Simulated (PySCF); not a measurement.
**NMR shielding calculation, with input and output: BSiNH6O**

BSiNH6O, SMILES NBO[SiH3], computed with GIAO PBE0/pcSseg-1 NMR shielding, non-relativistic, gas phase (PySCF 2.14.0).

The geometry comes from this level: GFN2-xTB. Figures and captions count atoms from 1; the log counts them from 0 in places.

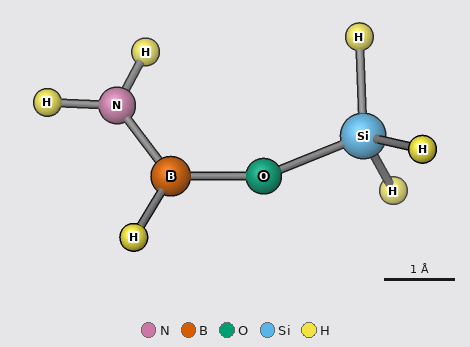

*The input geometry (ball-and-stick view, seen at a tilt).*

Bond lengths as drawn: B–H 1.18 Å, B–N 1.39 Å, B–O 1.34 Å, H–N 1.00 to 1.01 Å, H–Si 1.46 to 1.47 Å and O–Si 1.60 Å.

## The input
```
{"job": {"kind": "nmr", "xc": "PBE0", "basis": "pcSseg-1"}, "charge": 0, "multiplicity": 1}
N     -1.806519    -0.101053    -0.130783
B     -0.749942    -0.978697     0.112857
O      0.488129    -0.529266     0.355186
Si     1.617338     0.585118     0.576351
H     -2.750006    -0.392228    -0.310030
H     -1.686951     0.897659    -0.139058
H     -0.945493    -2.137934     0.105181
H      2.399169     0.637728    -0.660008
H      2.392451     0.111291     1.722152
H      1.050707     1.912037     0.860680
```

The first line tells a small driver script what to run in PySCF; the rest is the geometry in Å.

Launch command:
```bash
OMP_NUM_THREADS=1 python <driver script> task.json out
```

## What the program printed
```
coarse grid: 8584 points
cycle   1  E = -447.5769356222  dE =  3.760e-01  |g| = 7.398e-01  |ddm| = 2.665e+00
cycle   2  E = -447.4358801240  dE =  1.411e-01  |g| = 1.140e+00  |ddm| = 1.396e+00
cycle   3  E = -447.6757471635  dE = -2.399e-01  |g| = 1.047e-01  |ddm| = 9.670e-01
cycle   4  E = -447.6773400250  dE = -1.593e-03  |g| = 4.977e-02  |ddm| = 8.120e-02
cycle   5  E = -447.6778300222  dE = -4.900e-04  |g| = 8.303e-03  |ddm| = 3.095e-02
cycle   6  E = -447.6778450590  dE = -1.504e-05  |g| = 1.550e-03  |ddm| = 6.808e-03
cycle   7  E = -447.6778456837  dE = -6.246e-07  |g| = 2.140e-04  |ddm| = 1.603e-03
final grid: 77568 points
cycle   8  E = -447.7070382323  dE = -1.715e-05  |g| = 8.469e-03  |ddm| = 1.362e-02
cycle   9  E = -447.7070202254  dE =  1.801e-05  |g| = 1.306e-02  |ddm| = 1.124e-02
cycle  10  E = -447.7070512510  dE = -3.103e-05  |g| = 7.442e-04  |ddm| = 7.359e-03
cycle  11  E = -447.7070513849  dE = -1.339e-07  |g| = 1.669e-04  |ddm| = 8.081e-04
cycle  12  E = -447.7070513893  dE = -4.461e-09  |g| = 6.757e-05  |ddm| = 1.280e-04
cycle  13  E = -447.7070513902  dE = -8.907e-10  |g| = 1.384e-05  |ddm| = 4.293e-05
```

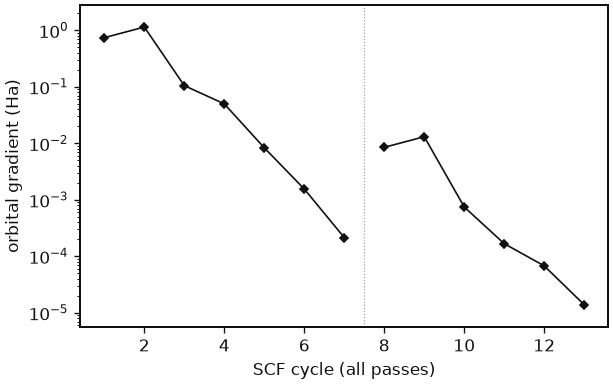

*Convergence of the self-consistent field: orbital gradient against the SCF cycle. The dotted line marks the change from a coarse to the final integration grid.*

The first 7 cycles use a coarse grid, the final grid takes over at cycle 8, and the field converges after 13 cycles in all.

```
converged SCF energy = -447.7070513902

GIAO shielding tensors (ppm)
atom      isotropic    diamagn.    paramagn.     s11        s22        s33       span
  0 N      182.451     319.786    -137.335    103.220    207.393    236.741    133.521
  1 B       77.496     196.090    -118.595     49.483     79.286    103.717     54.234
  2 O      258.460     394.661    -136.201    184.609    215.352    375.420    190.811
  3 Si     402.670     879.558    -476.888    364.173    374.218    469.618    105.446
  4 H       28.586      30.271      -1.685     24.100     25.196     36.461     12.362
  5 H       28.885      33.202      -4.317     23.635     26.670     36.351     12.716
  6 H       27.566      30.008      -2.441     24.844     27.430     30.424      5.581
  7 H       26.593      29.340      -2.748     23.475     24.945     31.358      7.882
  8 H       26.588      28.728      -2.141     23.214     25.074     31.475      8.261
  9 H       26.420      29.927      -3.508     23.108     25.447     30.704      7.596
```

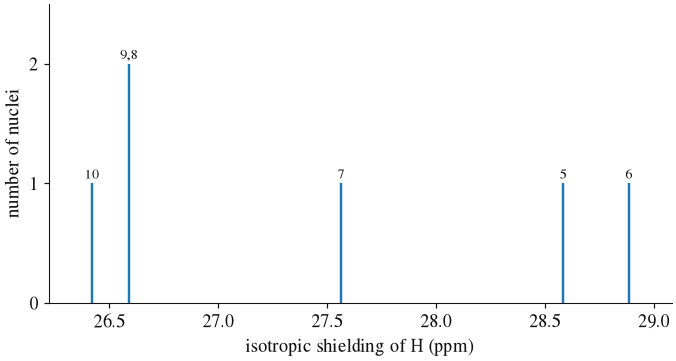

*Isotropic shieldings of the hydrogen nuclei in this fixed geometry, labelled by atom number; shielding grows to the right, so chemical shift grows to the left.*

The least shielded is H10 (26.4 ppm), the most shielded H6 (28.9 ppm).

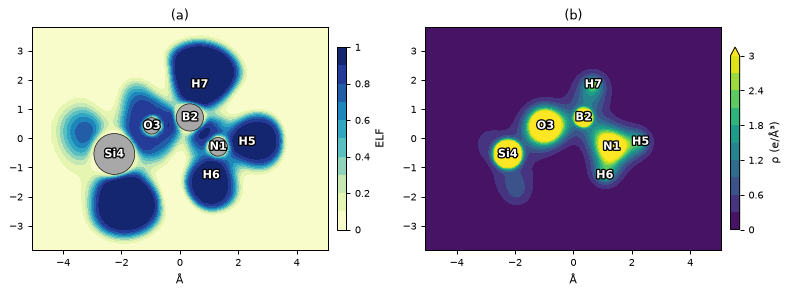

*(a) ELF; (b) total electron density on the plane of atoms N1, B2 and H7. Grey discs, where drawn, cover atomic cores.*

The section cuts through N, B, O, Si and H sites. B–O (1.34 Å): ρ is about 2.1 e/Å³ halfway; the ELF peaks at about 0.90 between the atoms (a shared but strongly polarised pair). B–N (1.39 Å): ρ is about 2 e/Å³ halfway; the ELF peaks at about 0.95 between the atoms, which marks a polar covalent bond. N–H (1.00 Å): ρ at the midpoint is about 2.9 e/Å³, with its minimum of 2.3 e/Å³ about 0.8 Å from N; the ELF climbs to about 1 towards the hydrogen, as it does in any bond to H (a covalent bond by its length). B–H (1.18 Å): ρ is about 1.3 e/Å³ halfway; the ELF climbs to about 1 towards the hydrogen (a covalent bond by its length).

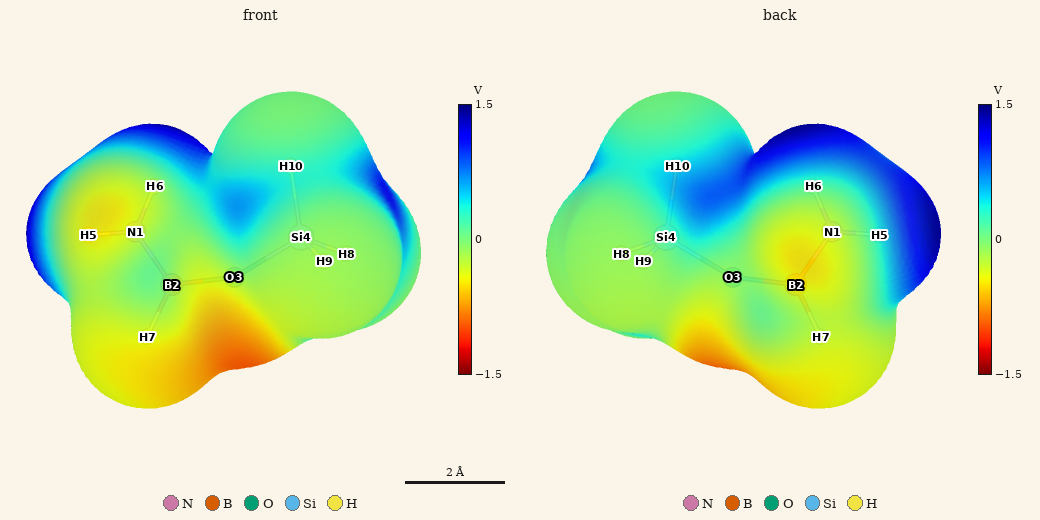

*The molecular electrostatic potential painted on the density surface at 0.001 e/bohr³, seen at a tilt and from behind; the colour scale runs from red (negative) to blue (positive).*

A positive charge is drawn to the negative regions and a negative charge to the positive ones. Its dipole moment is 1.91 D.

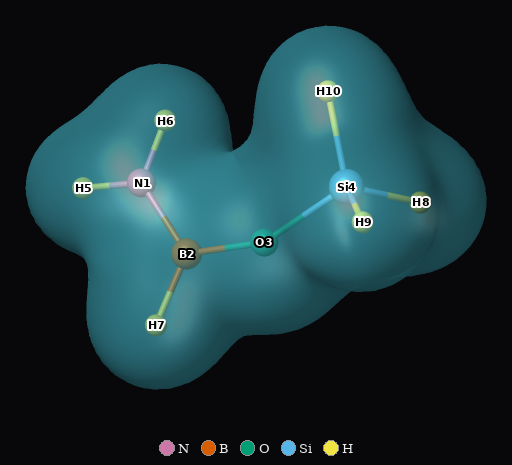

*Isosurface of the total electron density at 0.05 e/Å³ (cyan), seen at a tilt.*

At this value the surface is in one piece. On the grid the lowest density along these lines, outside the cores, is 1.6 e/Å³ (B–O, 1.34 Å), 1.5 e/Å³ (B–N, 1.39 Å), 1 e/Å³ (Si–O, 1.60 Å) and 2.3 e/Å³ (N–H, 1.00 Å).

## Summary

- outcome: converged
- total energy: −447.707051 hartree
- HOMO: −7.90 eV
- LUMO: 0.55 eV
- dipole moment: 1.91 D
- isotropic shielding, N: 182.5 ppm
- isotropic shielding, B: 77.5 ppm
- isotropic shielding, O: 258.5 ppm
- isotropic shielding, Si: 402.7 ppm
- isotropic shielding, H: 26.4 to 28.9 ppm
- hardware: 1 CPU thread, shared host
- wall time: 9.4 s
- peak memory: 0.46 GiB

Hardware used: one thread of Arm Neoverse V2. The machine was shared with other jobs.
